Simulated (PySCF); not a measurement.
# Run report: CH$_{10}$N$_{2}$OSi$_{2}$, NMR shielding calculation

CH$_{10}$N$_{2}$OSi$_{2}$, SMILES C[Si](N)(N)O[SiH3], computed with GIAO PBE0/pcSseg-1 NMR shielding, non-relativistic, IEF-PCM acetone (PySCF 2.14.0).

The geometry comes from this level: GFN2-xTB. It belongs to a series of runs on one base structure; here: solvent acetone; PBE0/pcSseg-1; conv 1e-08. Figures and captions count atoms from 1; the log counts them from 0 in places.

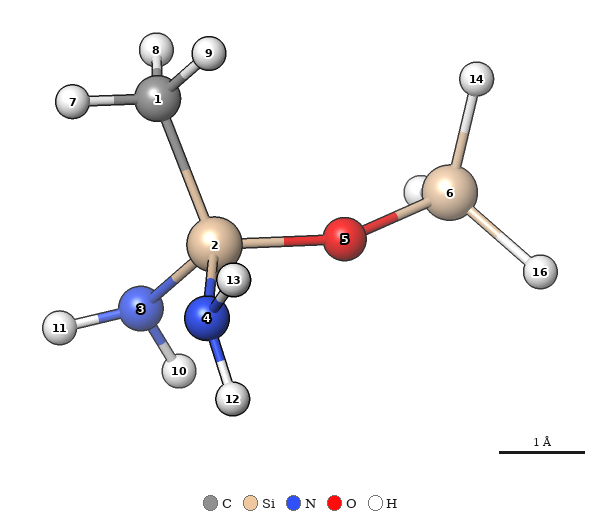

**Figure 1.** The structure as given in the input (ball-and-stick view, seen at a tilt; atoms are numbered from 1 in the order of the input). Bond lengths as drawn: C–H 1.08 to 1.09 Å, C–Si 1.89 Å, H–N 1.01 Å, H–Si 1.46 Å, N–Si 1.72 to 1.73 Å and O–Si 1.61 to 1.64 Å.

Input file:
```
{"job": {"kind": "nmr", "xc": "PBE0", "basis": "pcSseg-1", "solvent": "acetone", "pop": false, "scf": {"conv": 1e-08}}, "charge": 0, "multiplicity": 1}
C     -0.651802     1.644468     0.817015
Si    -0.615188    -0.092890     0.074485
N     -1.326572    -0.082485    -1.496683
N     -1.429702    -1.155274     1.173434
O      0.925980    -0.590322    -0.165120
Si     2.474459    -0.461175    -0.593046
H     -1.668619     1.965631     1.012059
H     -0.197671     2.362904     0.143469
H     -0.106919     1.680558     1.754812
H     -1.063708    -0.813635    -2.136731
H     -2.312328     0.103618    -1.569832
H     -1.519030    -2.126530     0.919345
H     -1.208127    -1.087939     2.153510
H      3.135449     0.469172     0.324705
H      2.560791     0.014124    -1.974367
H      2.995387    -1.821280    -0.448466
```

The first line tells a small driver script what to run in PySCF; the rest is the geometry in Å.

Launch command:
```bash
OMP_NUM_THREADS=1 python <driver script> task.json out
```

Log:
```
final grid: 121976 points
cycle   1  E = -807.2886952334  dE =  4.983e-01  |g| = 9.257e-01  |ddm| = 3.549e+00
cycle   2  E = -807.1189363965  dE =  1.698e-01  |g| = 1.322e+00  |ddm| = 1.636e+00
cycle   3  E = -807.4457314836  dE = -3.268e-01  |g| = 1.500e-01  |ddm| = 1.101e+00
cycle   4  E = -807.4497489610  dE = -4.017e-03  |g| = 4.285e-02  |ddm| = 1.252e-01
cycle   5  E = -807.4501057122  dE = -3.568e-04  |g| = 8.809e-03  |ddm| = 3.337e-02
cycle   6  E = -807.4501200748  dE = -1.436e-05  |g| = 2.932e-03  |ddm| = 8.142e-03
cycle   7  E = -807.4501220853  dE = -2.011e-06  |g| = 3.460e-04  |ddm| = 2.496e-03
cycle   8  E = -807.4501221095  dE = -2.420e-08  |g| = 1.029e-04  |ddm| = 4.246e-04
cycle   9  E = -807.4501221115  dE = -2.000e-09  |g| = 3.840e-05  |ddm| = 1.197e-04
converged SCF energy = -807.4501221115

GIAO shielding tensors (ppm)
atom      isotropic    diamagn.    paramagn.     s11        s22        s33       span
  0 C      189.674     257.731     -68.058    181.931    189.089    198.000     16.069
  1 Si     376.024     881.233    -505.209    350.788    381.207    396.078     45.290
  2 N      245.973     319.852     -73.879    210.322    252.559    275.037     64.715
  3 N      230.549     321.382     -90.834    207.506    215.780    268.360     60.855
  4 O      289.225     402.087    -112.862    248.253    303.479    315.943     67.690
  5 Si     397.045     880.505    -483.460    361.048    363.039    467.047    105.999
  6 H       31.694      30.926       0.768     27.386     29.108     38.587     11.201
  7 H       31.814      32.747      -0.933     27.674     29.227     38.541     10.868
  8 H       31.694      32.722      -1.028     27.656     29.144     38.284     10.628
  9 H       30.782      31.970      -1.189     23.895     26.704     41.746     17.850
 10 H       31.216      30.683       0.533     24.067     26.521     43.061     18.994
 11 H       30.668      31.524      -0.856     24.242     26.026     41.735     17.493
 12 H       30.586      32.190      -1.603     24.023     26.637     41.098     17.075
 13 H       26.590      30.071      -3.481     22.877     25.216     31.678      8.801
 14 H       26.596      29.876      -3.279     22.936     25.133     31.720      8.784
 15 H       26.653      29.445      -2.792     22.883     24.881     32.196      9.313
```

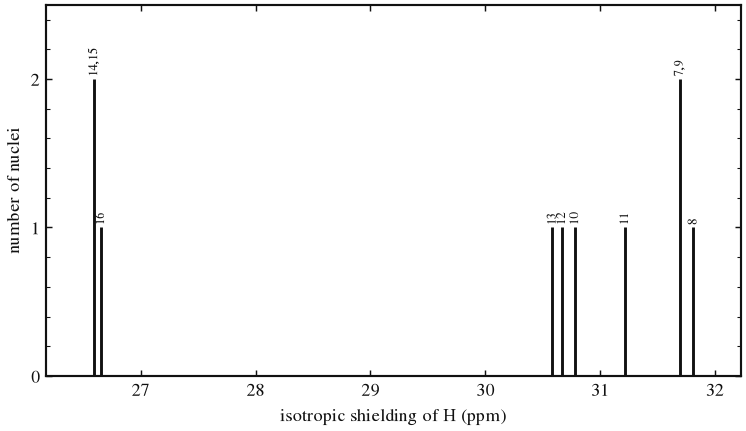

**Figure 2.** Isotropic shieldings of the hydrogen nuclei in this fixed geometry, labelled by atom number; shielding grows to the right, so chemical shift grows to the left. The least shielded is H14 (26.6 ppm), the most shielded H8 (31.8 ppm).

Results in brief:

```json
{"quantity": "outcome", "value": "converged"}
{"quantity": "total energy", "value": "−807.450122 hartree"}
{"quantity": "HOMO", "value": "−7.19 eV"}
{"quantity": "LUMO", "value": "0.54 eV"}
{"quantity": "dipole moment", "value": "1.27 D"}
{"quantity": "isotropic shielding, C", "value": "189.7 ppm"}
{"quantity": "isotropic shielding, Si", "value": "376.0 to 397.0 ppm"}
{"quantity": "isotropic shielding, N", "value": "230.5 to 246.0 ppm"}
{"quantity": "isotropic shielding, O", "value": "289.2 ppm"}
{"quantity": "isotropic shielding, H", "value": "26.6 to 31.8 ppm"}
{"quantity": "hardware", "value": "1 CPU thread, shared host"}
{"quantity": "wall time", "value": "30 s"}
{"quantity": "peak memory", "value": "0.95 GiB"}
```

Notes:

Settings chosen away from the usual ones: solvent acetone; PBE0/pcSseg-1; conv 1e-08.

Hardware: one thread of Arm Neoverse N1. The machine was shared with other jobs.
